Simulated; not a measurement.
Molecular dynamics of AlSiH4ClO2 (part 1 of 3)

The run: molecular dynamics of AlSiH4ClO2. Method and program: RKS r2SCAN/STO-3G.

It belongs to a series of runs on one base structure; here: dynamics from the start. Figures and captions count atoms from 1; the log counts them from 0 in places.

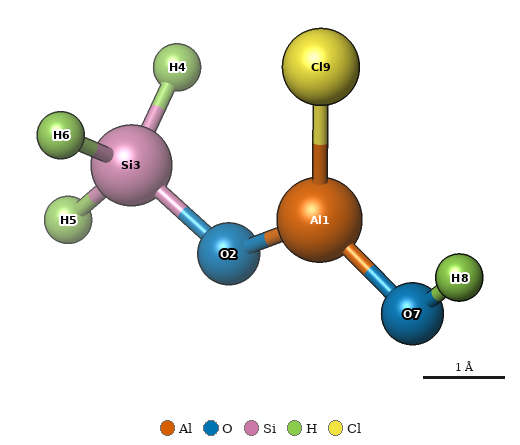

Figure 1. The input geometry (ball-and-stick view, seen at a tilt; atoms are numbered from 1 in the order of the input). Sticks mark near contacts.

### Results in brief

| quantity | value |
| --- | --- |
| outcome | finished |
| mean temperature over the second half | 482 K |
| trajectory | 250 steps, 62.5 fs |
| ensemble | nvt_nose_hoover |
| temperature in the input | 500.0 K |
| time step | 0.25 fs |
| potential energy (last step) | −30793.9010 eV |
| mean-field energy (last step) | −30793.9010 eV |
| largest force (length of the vector) (last step) | 2.426 eV/Å |
| hardware | 1 thread of Arm Neoverse V2, 24 GiB of memory available, shared host |
| wall time | 14 min |
| peak memory | 0.12 GiB |

### Remarks

So short a trajectory is not equilibrated.

### The input
```yaml
crystal:
  periodic: [false, false, false]
  atoms:
    - { symbol: Al, position_ang: [0.131017, -0.269931, 0.177566] }
    - { symbol: O, position_ang: [0.107226, -0.512731, 1.831805] }
    - { symbol: Si, position_ang: [-1.349518, -0.449013, 2.701899] }
    - { symbol: H, position_ang: [-2.298841, -1.451983, 2.250668] }
    - { symbol: H, position_ang: [-1.015233, -0.710161, 4.08609] }
    - { symbol: H, position_ang: [-1.980489, 0.856529, 2.609254] }
    - { symbol: O, position_ang: [1.633235, -0.332153, -0.601309] }
    - { symbol: H, position_ang: [1.432244, -0.16352, -1.586347] }
    - { symbol: Cl, position_ang: [-1.610941, 0.100361, -0.926526] }
basis:
  gaussian: { orbitals: STO-3G }
hamiltonian:
  xc: r2scan
md:
  timestep: 0.25
  n_steps: 250
  ensemble: nvt_nose_hoover
  temperature: 500.0
  initial_velocities: maxwell_boltzmann
  seed: 919961
  nose_hoover: { tau: 20.0, chain_length: 3 }
```

Run as:
```bash
dft run input.yaml --threads 1 --pin off --max-ram 2048MiB --backend cpu --events-out ev --progress --plain --runs-dir out
```

### What the program printed
```
Engine: dft, aarch64-unknown-linux-gnu
Functional definition: r2SCAN
  parameter k0 = 0.174
  parameter k1 = 0.065
  parameter a1 = 4.9479
  exchange = r2scan_x(k0 = k0, k1 = k1, a1 = a1)
  correlation = r2scan_c
544 factors; integrals over basis functions are off by at most 1.9e-5 eV
mean field evaluation 1: about -30788.8771 eV, gradient 4.0e1 eV
mean field evaluation 2: about -30775.2431 eV, gradient 8.3e1 eV
mean field evaluation 4: about -30794.2754 eV, gradient 2.7e0 eV
mean field evaluation 8: about -30794.2537 eV, gradient 7.7e-2 eV
mean field -30794.25376917 eV, -1131.6679529223 hartree, gradient 1.2e-5 eV, S^2 0.000000; 0 other end points of the search recorded, 0 dependent functions left out
the calculation of the forces begins
reference -30794.25377546 eV, -1131.6679531532 hartree; 32, 32 occupied and 9, 9 virtual orbitals, 544 factors
md step     0: t =     0.00 fs  T =   500.0 K  F+E_penalty+E_count = -30794.25376917 eV  E_kin = 0.452410 eV  conserved = -30793.80135918 eV  (22 SCF iters)
these checks for a lower state are left out or cut short: starts, cluster_reference, orbital_swaps, neighbouring_geometries, increment
544 factors; integrals over basis functions are off by at most 1.9e-5 eV
mean field evaluation 16: about -30794.2517 eV, gradient 2.9e-1 eV
mean field -30794.25211770 eV, -1131.6678922317 hartree, gradient 1.1e-5 eV, S^2 0.000000; 0 other end points of the search recorded, 0 dependent functions left out
the calculation of the forces begins
reference -30794.25212399 eV, -1131.6678924627 hartree; 32, 32 occupied and 9, 9 virtual orbitals, 544 factors
md step     1: t =     0.25 fs  T =   498.2 K  F+E_penalty+E_count = -30794.25211770 eV  E_kin = 0.450768 eV  conserved = -30793.80134978 eV  (21 SCF iters)
[... from here on the SCF iterations and repeated set-up lines of each step are left out, up to the last step ...]
md step     2: t =     0.50 fs  T =   493.0 K  F+E_penalty+E_count = -30794.24736791 eV  E_kin = 0.446041 eV  conserved = -30793.80132754 eV  (21 SCF iters)
md step     3: t =     0.75 fs  T =   484.7 K  F+E_penalty+E_count = -30794.23986322 eV  E_kin = 0.438572 eV  conserved = -30793.80129439 eV  (21 SCF iters)
md step     4: t =     1.00 fs  T =   474.0 K  F+E_penalty+E_count = -30794.23012110 eV  E_kin = 0.428878 eV  conserved = -30793.80125332 eV  (21 SCF iters)
md step     5: t =     1.25 fs  T =   461.5 K  F+E_penalty+E_count = -30794.21878558 eV  E_kin = 0.417601 eV  conserved = -30793.80120821 eV  (21 SCF iters)
md step     6: t =     1.50 fs  T =   448.1 K  F+E_penalty+E_count = -30794.20656628 eV  E_kin = 0.405450 eV  conserved = -30793.80116323 eV  (20 SCF iters)
md step     7: t =     1.75 fs  T =   434.5 K  F+E_penalty+E_count = -30794.19417137 eV  E_kin = 0.393131 eV  conserved = -30793.80112261 eV  (20 SCF iters)
md step     8: t =     2.00 fs  T =   421.4 K  F+E_penalty+E_count = -30794.18224150 eV  E_kin = 0.381285 eV  conserved = -30793.80108948 eV  (20 SCF iters)
md step     9: t =     2.25 fs  T =   409.4 K  F+E_penalty+E_count = -30794.17129659 eV  E_kin = 0.370430 eV  conserved = -30793.80106678 eV  (20 SCF iters)
md step    10: t =     2.50 fs  T =   398.9 K  F+E_penalty+E_count = -30794.16169788 eV  E_kin = 0.360929 eV  conserved = -30793.80105515 eV  (20 SCF iters)
md step    11: t =     2.75 fs  T =   390.1 K  F+E_penalty+E_count = -30794.15363522 eV  E_kin = 0.352975 eV  conserved = -30793.80105363 eV  (20 SCF iters)
md step    12: t =     3.00 fs  T =   383.1 K  F+E_penalty+E_count = -30794.14713717 eV  E_kin = 0.346599 eV  conserved = -30793.80106051 eV  (20 SCF iters)
md step    13: t =     3.25 fs  T =   377.6 K  F+E_penalty+E_count = -30794.14209864 eV  E_kin = 0.341700 eV  conserved = -30793.80107319 eV  (20 SCF iters)
md step    14: t =     3.50 fs  T =   373.6 K  F+E_penalty+E_count = -30794.13832144 eV  E_kin = 0.338084 eV  conserved = -30793.80108889 eV  (20 SCF iters)
md step    15: t =     3.75 fs  T =   370.8 K  F+E_penalty+E_count = -30794.13555802 eV  E_kin = 0.335506 eV  conserved = -30793.80110509 eV  (20 SCF iters)
md step    16: t =     4.00 fs  T =   368.8 K  F+E_penalty+E_count = -30794.13355124 eV  E_kin = 0.333713 eV  conserved = -30793.80111979 eV  (20 SCF iters)
md step    17: t =     4.25 fs  T =   367.4 K  F+E_penalty+E_count = -30794.13206476 eV  E_kin = 0.332469 eV  conserved = -30793.80113200 eV  (20 SCF iters)
md step    18: t =     4.50 fs  T =   366.5 K  F+E_penalty+E_count = -30794.13090048 eV  E_kin = 0.331578 eV  conserved = -30793.80114145 eV  (20 SCF iters)
md step    19: t =     4.75 fs  T =   365.7 K  F+E_penalty+E_count = -30794.12990426 eV  E_kin = 0.330885 eV  conserved = -30793.80114889 eV  (20 SCF iters)
md step    20: t =     5.00 fs  T =   365.0 K  F+E_penalty+E_count = -30794.12895947 eV  E_kin = 0.330273 eV  conserved = -30793.80115436 eV  (20 SCF iters)
md step    21: t =     5.25 fs  T =   364.3 K  F+E_penalty+E_count = -30794.12797766 eV  E_kin = 0.329653 eV  conserved = -30793.80115918 eV  (23 SCF iters)
md step    22: t =     5.50 fs  T =   363.6 K  F+E_penalty+E_count = -30794.12688261 eV  E_kin = 0.328948 eV  conserved = -30793.80116406 eV  (20 SCF iters)
md step    23: t =     5.75 fs  T =   362.6 K  F+E_penalty+E_count = -30794.12559795 eV  E_kin = 0.328081 eV  conserved = -30793.80116990 eV  (20 SCF iters)
md step    24: t =     6.00 fs  T =   361.4 K  F+E_penalty+E_count = -30794.12403650 eV  E_kin = 0.326965 eV  conserved = -30793.80117677 eV  (20 SCF iters)
md step    25: t =     6.25 fs  T =   359.7 K  F+E_penalty+E_count = -30794.12209661 eV  E_kin = 0.325498 eV  conserved = -30793.80118461 eV  (20 SCF iters)
md step    26: t =     6.50 fs  T =   357.6 K  F+E_penalty+E_count = -30794.11966343 eV  E_kin = 0.323565 eV  conserved = -30793.80119287 eV  (20 SCF iters)
md step    27: t =     6.75 fs  T =   354.8 K  F+E_penalty+E_count = -30794.11661696 eV  E_kin = 0.321046 eV  conserved = -30793.80120080 eV  (20 SCF iters)
md step    28: t =     7.00 fs  T =   351.3 K  F+E_penalty+E_count = -30794.11284469 eV  E_kin = 0.317830 eV  conserved = -30793.80120698 eV  (20 SCF iters)
md step    29: t =     7.25 fs  T =   346.8 K  F+E_penalty+E_count = -30794.10825968 eV  E_kin = 0.313829 eV  conserved = -30793.80121037 eV  (20 SCF iters)
md step    30: t =     7.50 fs  T =   341.5 K  F+E_penalty+E_count = -30794.10281824 eV  E_kin = 0.309000 eV  conserved = -30793.80120985 eV  (20 SCF iters)
md step    31: t =     7.75 fs  T =   335.3 K  F+E_penalty+E_count = -30794.09653754 eV  E_kin = 0.303360 eV  conserved = -30793.80120447 eV  (20 SCF iters)
md step    32: t =     8.00 fs  T =   328.2 K  F+E_penalty+E_count = -30794.08951034 eV  E_kin = 0.297000 eV  conserved = -30793.80119366 eV  (20 SCF iters)
md step    33: t =     8.25 fs  T =   320.6 K  F+E_penalty+E_count = -30794.08191487 eV  E_kin = 0.290099 eV  conserved = -30793.80117717 eV  (20 SCF iters)
md step    34: t =     8.50 fs  T =   312.7 K  F+E_penalty+E_count = -30794.07401823 eV  E_kin = 0.282920 eV  conserved = -30793.80115534 eV  (20 SCF iters)
md step    35: t =     8.75 fs  T =   304.8 K  F+E_penalty+E_count = -30794.06617106 eV  E_kin = 0.275815 eV  conserved = -30793.80112916 eV  (20 SCF iters)
md step    36: t =     9.00 fs  T =   297.5 K  F+E_penalty+E_count = -30794.05879265 eV  E_kin = 0.269201 eV  conserved = -30793.80110009 eV  (20 SCF iters)
md step    37: t =     9.25 fs  T =   291.3 K  F+E_penalty+E_count = -30794.05234655 eV  E_kin = 0.263541 eV  conserved = -30793.80107044 eV  (20 SCF iters)
md step    38: t =     9.50 fs  T =   286.6 K  F+E_penalty+E_count = -30794.04730586 eV  E_kin = 0.259308 eV  conserved = -30793.80104282 eV  (20 SCF iters)
md step    39: t =     9.75 fs  T =   284.0 K  F+E_penalty+E_count = -30794.04411114 eV  E_kin = 0.256947 eV  conserved = -30793.80102022 eV  (20 SCF iters)
md step    40: t =    10.00 fs  T =   283.8 K  F+E_penalty+E_count = -30794.04312293 eV  E_kin = 0.256819 eV  conserved = -30793.80100562 eV  (20 SCF iters)
md step    41: t =    10.25 fs  T =   286.4 K  F+E_penalty+E_count = -30794.04457415 eV  E_kin = 0.259164 eV  conserved = -30793.80100169 eV  (20 SCF iters)
md step    42: t =    10.50 fs  T =   291.8 K  F+E_penalty+E_count = -30794.04852814 eV  E_kin = 0.264053 eV  conserved = -30793.80101021 eV  (20 SCF iters)
md step    43: t =    10.75 fs  T =   299.9 K  F+E_penalty+E_count = -30794.05484955 eV  E_kin = 0.271359 eV  conserved = -30793.80103179 eV  (20 SCF iters)
md step    44: t =    11.00 fs  T =   310.3 K  F+E_penalty+E_count = -30794.06319414 eV  E_kin = 0.280749 eV  conserved = -30793.80106553 eV  (24 SCF iters)
md step    45: t =    11.25 fs  T =   322.4 K  F+E_penalty+E_count = -30794.07302225 eV  E_kin = 0.291694 eV  conserved = -30793.80110913 eV  (21 SCF iters)
md step    46: t =    11.50 fs  T =   335.4 K  F+E_penalty+E_count = -30794.08363595 eV  E_kin = 0.303506 eV  conserved = -30793.80115841 eV  (21 SCF iters)
md step    47: t =    11.75 fs  T =   348.6 K  F+E_penalty+E_count = -30794.09423934 eV  E_kin = 0.315398 eV  conserved = -30793.80120885 eV  (21 SCF iters)
md step    48: t =    12.00 fs  T =   360.9 K  F+E_penalty+E_count = -30794.10401140 eV  E_kin = 0.326552 eV  conserved = -30793.80125549 eV  (21 SCF iters)
md step    49: t =    12.25 fs  T =   371.6 K  F+E_penalty+E_count = -30794.11218403 eV  E_kin = 0.336201 eV  conserved = -30793.80129380 eV  (21 SCF iters)
md step    50: t =    12.50 fs  T =   379.9 K  F+E_penalty+E_count = -30794.11811413 eV  E_kin = 0.343697 eV  conserved = -30793.80132027 eV  (21 SCF iters)
md step    51: t =    12.75 fs  T =   385.2 K  F+E_penalty+E_count = -30794.12134064 eV  E_kin = 0.348571 eV  conserved = -30793.80133278 eV  (21 SCF iters)
md step    52: t =    13.00 fs  T =   387.4 K  F+E_penalty+E_count = -30794.12162008 eV  E_kin = 0.350566 eV  conserved = -30793.80133076 eV  (21 SCF iters)
md step    53: t =    13.25 fs  T =   386.4 K  F+E_penalty+E_count = -30794.11893814 eV  E_kin = 0.349654 eV  conserved = -30793.80131510 eV  (21 SCF iters)
md step    54: t =    13.50 fs  T =   382.4 K  F+E_penalty+E_count = -30794.11349859 eV  E_kin = 0.346022 eV  conserved = -30793.80128782 eV  (21 SCF iters)
md step    55: t =    13.75 fs  T =   375.8 K  F+E_penalty+E_count = -30794.10569380 eV  E_kin = 0.340048 eV  conserved = -30793.80125190 eV  (21 SCF iters)
md step    56: t =    14.00 fs  T =   367.2 K  F+E_penalty+E_count = -30794.09606099 eV  E_kin = 0.332256 eV  conserved = -30793.80121031 eV  (21 SCF iters)
md step    57: t =    14.25 fs  T =   357.3 K  F+E_penalty+E_count = -30794.08523211 eV  E_kin = 0.323265 eV  conserved = -30793.80116667 eV  (21 SCF iters)
md step    58: t =    14.50 fs  T =   346.7 K  F+E_penalty+E_count = -30794.07387932 eV  E_kin = 0.313741 eV  conserved = -30793.80112414 eV  (21 SCF iters)
md step    59: t =    14.75 fs  T =   336.4 K  F+E_penalty+E_count = -30794.06266335 eV  E_kin = 0.304341 eV  conserved = -30793.80108519 eV  (21 SCF iters)
md step    60: t =    15.00 fs  T =   326.8 K  F+E_penalty+E_count = -30794.05218860 eV  E_kin = 0.295668 eV  conserved = -30793.80105290 eV  (21 SCF iters)
md step    61: t =    15.25 fs  T =   318.6 K  F+E_penalty+E_count = -30794.04296276 eV  E_kin = 0.288233 eV  conserved = -30793.80102875 eV  (20 SCF iters)
md step    62: t =    15.50 fs  T =   312.1 K  F+E_penalty+E_count = -30794.03536884 eV  E_kin = 0.282428 eV  conserved = -30793.80101379 eV  (20 SCF iters)
md step    63: t =    15.75 fs  T =   307.8 K  F+E_penalty+E_count = -30794.02964596 eV  E_kin = 0.278500 eV  conserved = -30793.80100848 eV  (19 SCF iters)
md step    64: t =    16.00 fs  T =   305.6 K  F+E_penalty+E_count = -30794.02588044 eV  E_kin = 0.276550 eV  conserved = -30793.80101256 eV  (19 SCF iters)
md step    65: t =    16.25 fs  T =   305.6 K  F+E_penalty+E_count = -30794.02400781 eV  E_kin = 0.276525 eV  conserved = -30793.80102549 eV  (19 SCF iters)
md step    66: t =    16.50 fs  T =   307.5 K  F+E_penalty+E_count = -30794.02382381 eV  E_kin = 0.278236 eV  conserved = -30793.80104577 eV  (19 SCF iters)
md step    67: t =    16.75 fs  T =   311.0 K  F+E_penalty+E_count = -30794.02500594 eV  E_kin = 0.281374 eV  conserved = -30793.80107155 eV  (20 SCF iters)
md step    68: t =    17.00 fs  T =   315.6 K  F+E_penalty+E_count = -30794.02714265 eV  E_kin = 0.285539 eV  conserved = -30793.80110051 eV  (24 SCF iters)
md step    69: t =    17.25 fs  T =   320.8 K  F+E_penalty+E_count = -30794.02976933 eV  E_kin = 0.290274 eV  conserved = -30793.80113026 eV  (20 SCF iters)
md step    70: t =    17.50 fs  T =   326.2 K  F+E_penalty+E_count = -30794.03240758 eV  E_kin = 0.295109 eV  conserved = -30793.80115816 eV  (20 SCF iters)
md step    71: t =    17.75 fs  T =   331.1 K  F+E_penalty+E_count = -30794.03460595 eV  E_kin = 0.299593 eV  conserved = -30793.80118249 eV  (20 SCF iters)
md step    72: t =    18.00 fs  T =   335.2 K  F+E_penalty+E_count = -30794.03597388 eV  E_kin = 0.303334 eV  conserved = -30793.80120065 eV  (20 SCF iters)
md step    73: t =    18.25 fs  T =   338.2 K  F+E_penalty+E_count = -30794.03621182 eV  E_kin = 0.306027 eV  conserved = -30793.80121194 eV  (20 SCF iters)
md step    74: t =    18.50 fs  T =   339.8 K  F+E_penalty+E_count = -30794.03512575 eV  E_kin = 0.307470 eV  conserved = -30793.80121658 eV  (20 SCF iters)
md step    75: t =    18.75 fs  T =   339.9 K  F+E_penalty+E_count = -30794.03262792 eV  E_kin = 0.307562 eV  conserved = -30793.80121535 eV  (20 SCF iters)
md step    76: t =    19.00 fs  T =   338.5 K  F+E_penalty+E_count = -30794.02872390 eV  E_kin = 0.306297 eV  conserved = -30793.80120985 eV  (20 SCF iters)
md step    77: t =    19.25 fs  T =   335.7 K  F+E_penalty+E_count = -30794.02348777 eV  E_kin = 0.303734 eV  conserved = -30793.80120203 eV  (20 SCF iters)
md step    78: t =    19.50 fs  T =   331.5 K  F+E_penalty+E_count = -30794.01703170 eV  E_kin = 0.299974 eV  conserved = -30793.80119375 eV  (20 SCF iters)
md step    79: t =    19.75 fs  T =   326.2 K  F+E_penalty+E_count = -30794.00947706 eV  E_kin = 0.295124 eV  conserved = -30793.80118624 eV  (20 SCF iters)
md step    80: t =    20.00 fs  T =   319.7 K  F+E_penalty+E_count = -30794.00093470 eV  E_kin = 0.289287 eV  conserved = -30793.80117979 eV  (20 SCF iters)
md step    81: t =    20.25 fs  T =   312.3 K  F+E_penalty+E_count = -30793.99149988 eV  E_kin = 0.282547 eV  conserved = -30793.80117356 eV  (20 SCF iters)
md step    82: t =    20.50 fs  T =   303.9 K  F+E_penalty+E_count = -30793.98126352 eV  E_kin = 0.274988 eV  conserved = -30793.80116601 eV  (20 SCF iters)
md step    83: t =    20.75 fs  T =   294.8 K  F+E_penalty+E_count = -30793.97033572 eV  E_kin = 0.266712 eV  conserved = -30793.80115520 eV  (20 SCF iters)
md step    84: t =    21.00 fs  T =   285.0 K  F+E_penalty+E_count = -30793.95887502 eV  E_kin = 0.257873 eV  conserved = -30793.80113946 eV  (20 SCF iters)
md step    85: t =    21.25 fs  T =   274.9 K  F+E_penalty+E_count = -30793.94711443 eV  E_kin = 0.248697 eV  conserved = -30793.80111790 eV  (20 SCF iters)
md step    86: t =    21.50 fs  T =   264.7 K  F+E_penalty+E_count = -30793.93537573 eV  E_kin = 0.239501 eV  conserved = -30793.80109084 eV  (20 SCF iters)
md step    87: t =    21.75 fs  T =   255.0 K  F+E_penalty+E_count = -30793.92406603 eV  E_kin = 0.230691 eV  conserved = -30793.80105985 eV  (20 SCF iters)
md step    88: t =    22.00 fs  T =   246.2 K  F+E_penalty+E_count = -30793.91365491 eV  E_kin = 0.222736 eV  conserved = -30793.80102758 eV  (20 SCF iters)
md step    89: t =    22.25 fs  T =   238.9 K  F+E_penalty+E_count = -30793.90463496 eV  E_kin = 0.216136 eV  conserved = -30793.80099733 eV  (20 SCF iters)
md step    90: t =    22.50 fs  T =   233.6 K  F+E_penalty+E_count = -30793.89747203 eV  E_kin = 0.211368 eV  conserved = -30793.80097233 eV  (20 SCF iters)
md step    91: t =    22.75 fs  T =   230.8 K  F+E_penalty+E_count = -30793.89255391 eV  E_kin = 0.208838 eV  conserved = -30793.80095549 eV  (20 SCF iters)
md step    92: t =    23.00 fs  T =   230.8 K  F+E_penalty+E_count = -30793.89014456 eV  E_kin = 0.208832 eV  conserved = -30793.80094879 eV  (24 SCF iters)
md step    93: t =    23.25 fs  T =   233.7 K  F+E_penalty+E_count = -30793.89035191 eV  E_kin = 0.211486 eV  conserved = -30793.80095359 eV  (20 SCF iters)
md step    94: t =    23.50 fs  T =   239.6 K  F+E_penalty+E_count = -30793.89310955 eV  E_kin = 0.216764 eV  conserved = -30793.80096864 eV  (20 SCF iters)
md step    95: t =    23.75 fs  T =   248.1 K  F+E_penalty+E_count = -30793.89818084 eV  E_kin = 0.224461 eV  conserved = -30793.80099312 eV  (20 SCF iters)
md step    96: t =    24.00 fs  T =   258.9 K  F+E_penalty+E_count = -30793.90517405 eV  E_kin = 0.234213 eV  conserved = -30793.80102499 eV  (20 SCF iters)
md step    97: t =    24.25 fs  T =   271.4 K  F+E_penalty+E_count = -30793.91357207 eV  E_kin = 0.245528 eV  conserved = -30793.80106174 eV  (20 SCF iters)
md step    98: t =    24.50 fs  T =   284.9 K  F+E_penalty+E_count = -30793.92276942 eV  E_kin = 0.257816 eV  conserved = -30793.80110080 eV  (20 SCF iters)
md step    99: t =    24.75 fs  T =   298.9 K  F+E_penalty+E_count = -30793.93211235 eV  E_kin = 0.270434 eV  conserved = -30793.80113967 eV  (20 SCF iters)
md step   100: t =    25.00 fs  T =   312.5 K  F+E_penalty+E_count = -30793.94093885 eV  E_kin = 0.282719 eV  conserved = -30793.80117598 eV  (20 SCF iters)
md step   101: t =    25.25 fs  T =   325.0 K  F+E_penalty+E_count = -30793.94861726 eV  E_kin = 0.294032 eV  conserved = -30793.80120759 eV  (20 SCF iters)
md step   102: t =    25.50 fs  T =   335.7 K  F+E_penalty+E_count = -30793.95458214 eV  E_kin = 0.303788 eV  conserved = -30793.80123256 eV  (20 SCF iters)
md step   103: t =    25.75 fs  T =   344.3 K  F+E_penalty+E_count = -30793.95836740 eV  E_kin = 0.311497 eV  conserved = -30793.80124925 eV  (20 SCF iters)
md step   104: t =    26.00 fs  T =   350.1 K  F+E_penalty+E_count = -30793.95963558 eV  E_kin = 0.316790 eV  conserved = -30793.80125604 eV  (21 SCF iters)
md step   105: t =    26.25 fs  T =   353.1 K  F+E_penalty+E_count = -30793.95820467 eV  E_kin = 0.319448 eV  conserved = -30793.80125210 eV  (21 SCF iters)
md step   106: t =    26.50 fs  T =   353.0 K  F+E_penalty+E_count = -30793.95406856 eV  E_kin = 0.319430 eV  conserved = -30793.80123649 eV  (21 SCF iters)
md step   107: t =    26.75 fs  T =   350.2 K  F+E_penalty+E_count = -30793.94741228 eV  E_kin = 0.316883 eV  conserved = -30793.80120909 eV  (21 SCF iters)
md step   108: t =    27.00 fs  T =   345.0 K  F+E_penalty+E_count = -30793.93861546 eV  E_kin = 0.312154 eV  conserved = -30793.80117007 eV  (21 SCF iters)
md step   109: t =    27.25 fs  T =   337.9 K  F+E_penalty+E_count = -30793.92824416 eV  E_kin = 0.305780 eV  conserved = -30793.80112186 eV  (21 SCF iters)
md step   110: t =    27.50 fs  T =   329.9 K  F+E_penalty+E_count = -30793.91702153 eV  E_kin = 0.298463 eV  conserved = -30793.80106785 eV  (21 SCF iters)
md step   111: t =    27.75 fs  T =   321.6 K  F+E_penalty+E_count = -30793.90577903 eV  E_kin = 0.291023 eV  conserved = -30793.80101169 eV  (21 SCF iters)
md step   112: t =    28.00 fs  T =   314.2 K  F+E_penalty+E_count = -30793.89539111 eV  E_kin = 0.284331 eV  conserved = -30793.80095851 eV  (21 SCF iters)
md step   113: t =    28.25 fs  T =   308.6 K  F+E_penalty+E_count = -30793.88669421 eV  E_kin = 0.279233 eV  conserved = -30793.80091354 eV  (20 SCF iters)
md step   114: t =    28.50 fs  T =   305.5 K  F+E_penalty+E_count = -30793.88040298 eV  E_kin = 0.276463 eV  conserved = -30793.80088144 eV  (20 SCF iters)
md step   115: t =    28.75 fs  T =   305.7 K  F+E_penalty+E_count = -30793.87703486 eV  E_kin = 0.276565 eV  conserved = -30793.80086550 eV  (20 SCF iters)
```
